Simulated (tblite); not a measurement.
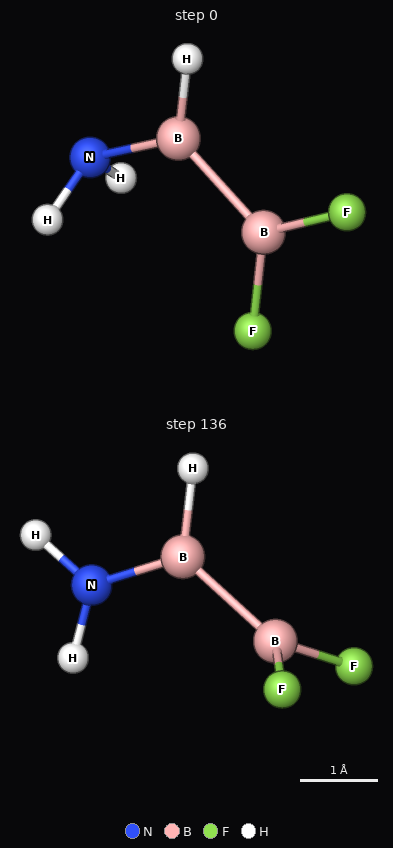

The structure of B2NH3F2 before (top) and after (bottom) a relaxation, at one scale.

The picture is a ball-and-stick view, seen from a free direction.

Level of theory: tblite, GFN2-xTB geometry optimisation, gas phase. 

Question: Describe what moved and what it gained.

Answer: An F atom moves most after the best rigid fit: 1.64 Å. By element the largest moves are F 1.64 Å, H 1.42 Å, N 0.32 Å, B 0.20 Å. Among the contacts that change: B–N 1.517 → 1.379 Å, B–F 1.444 → 1.330 Å, H–N 1.041 → 1.007 Å. Among the angles between lasting bonds that change: B–N–H 107.9° → 124.2°, B–N–H 108.5° → 123.7°, F–B–F 121.1° → 110.6°. Groups turn about B–B by about 90°. Over 136 geometry steps the energy falls by 192.1 kJ/mol. The run took 0.65 s on 1 thread of Arm Neoverse N1, on a shared host.
